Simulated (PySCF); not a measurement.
```xyz
8
charge 0, multiplicity 1
C    -1.3883    0.4613    0.0106
C     0.0288    0.4546    0.1941
C     1.1887    0.1540    0.1502
C     2.4159   -0.3028    0.3464
N     3.4146   -0.7444    0.6170
H    -1.7683    1.4481   -0.1423
H    -1.7074   -0.3321   -0.5969
H    -1.9958    0.3429    0.9096
```

Geometry: a frame of a GFN2-xTB molecular-dynamics simulation, not a minimum.

What structure does this define?

The molecule is C₄H₃N. SMILES: `CC#CC#N`. It has no ring. Among its groups: nitrile, alkyne. Coordination, clear cases only: 1 C linear.

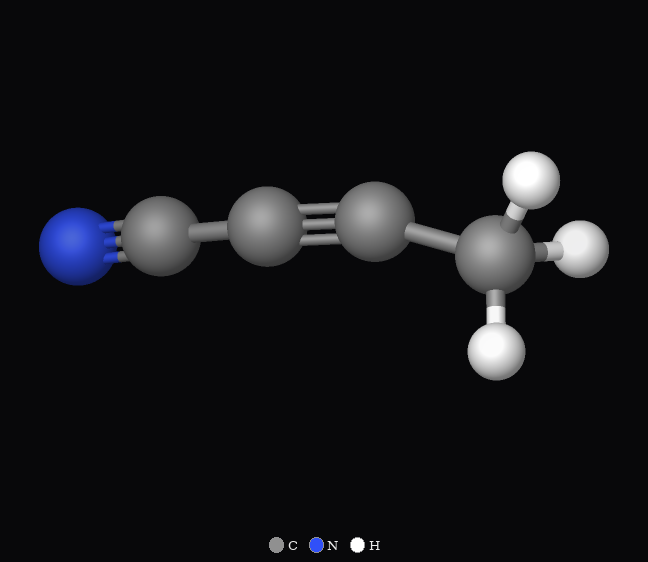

Run time: the PBE0/pcSseg-1 NMR shielding run behind this (8 atoms in its input) needed 12 s of wall time on one thread (processor not recorded).
